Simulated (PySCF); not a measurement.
# At⁺: atomic calculation

At⁺, configuration 1s2 2s2 2p6 3s2 3p6 3d10 4s2 4p6 4d10 4f14 5s2 5p6 5d10 6s1 6p5, multiplicity 3. Computed at this level: unrestricted PBE, cc-pVQZ-DK3, spin-free X2C-1e, Gaussian nucleus (PySCF).

### Summary

```tsv
quantity	value
outcome	converged
total energy	−22870.0840 hartree
⟨S²⟩	2.004
⟨L²⟩	2.02
SCF iterations	6
hardware	1 CPU thread, shared host
CPU time	8.1 s (integrals apart)
```

### Remarks

The driver held the occupations shell by shell, and empty s levels lie below the filled 6p. This is not the ground configuration of the species.

### The input
```python
from pyscf import gto, scf, dft, mp, cc
import basis_set_exchange as bse
mol = gto.M(atom="At 0 0 0", charge=1, spin=2, symmetry="D2h",
            basis=gto.basis.parse(bse.get_basis("cc-pVQZ-DK3", elements=["At"], fmt="nwchem")),
            nucmod="G")
mf = dft.UKS(mol, xc="PBE").sfx2c1e()
mf.irrep_nelec = {'Ag': (12, 11), 'B1g': (3, 3), 'B2g': (3, 3), 'B3g': (3, 3), 'Au': (1, 1), 'B1u': (7, 7), 'B2u': (7, 7), 'B3u': (7, 6)}
mf.kernel()
```

The script is an equivalent of what the driver set up; the driver started from orbitals of its own, so the log can be shorter than this script's would be, and it computed the properties (radii, ⟨L²⟩, response) afterwards. It held the occupations shell by shell, which the script's counts by irreducible representation don't always enforce.

### Log (extracts)
```
damping factor = 0
level_shift factor = 0
DIIS = <class 'pyscf.scf.diis.CDIIS'>
diis_start_cycle = 1
diis_space = 10
diis_damp = 0
SCF conv_tol = 1e-09
SCF conv_tol_grad = None
number electrons alpha = 43  beta = 41
XC functionals = PBE
    J. P. Perdew, K. Burke, and M. Ernzerhof.,  Phys. Rev. Lett. 77, 3865 (1996)
    J. P. Perdew, K. Burke, and M. Ernzerhof.,  Phys. Rev. Lett. 78, 1396 (1997)
    J. P. Perdew, K. Burke, and M. Ernzerhof.,  Phys. Rev. Lett. 77, 3865 (1996)
    J. P. Perdew, K. Burke, and M. Ernzerhof.,  Phys. Rev. Lett. 78, 1396 (1997)
cycle= 1 E= -22870.083713985  delta_E= -0.0159  |g|= 0.0284  |ddm|= 2.22
cycle= 2 E= -22870.0840046987  delta_E= -0.000291  |g|= 0.00875  |ddm|= 0.242
cycle= 3 E= -22870.0840358131  delta_E= -3.11e-05  |g|= 0.00561  |ddm|= 0.115
cycle= 4 E= -22870.0840427472  delta_E= -6.93e-06  |g|= 0.000194  |ddm|= 0.0416
cycle= 5 E= -22870.084042777  delta_E= -2.98e-08  |g|= 1.58e-05  |ddm|= 0.00179
cycle= 6 E= -22870.0840427772  delta_E= -2.11e-10  |g|= 1.54e-06  |ddm|= 0.000111
converged SCF energy = -22870.0840427772  <S^2> = 2.0038526  2S+1 = 3.0025673
```

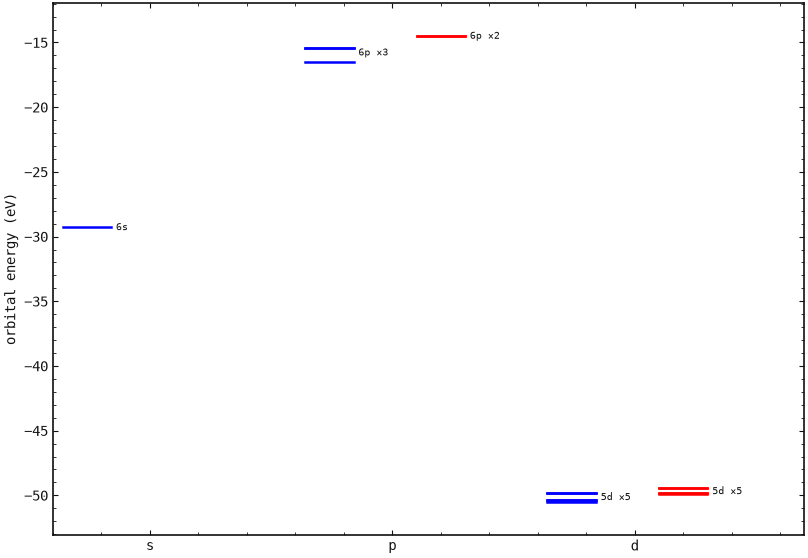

Fig. 1: Orbital energies of the mean field, from the top down to −50.5 eV, by angular momentum, α spin at the left of each column and β at the right; ×n counts the orbitals under one label. Empty levels that the record names by l alone aren't drawn. The highest filled orbital is 6p β at −14.5 eV, the lowest empty one s β at −27.8 eV.
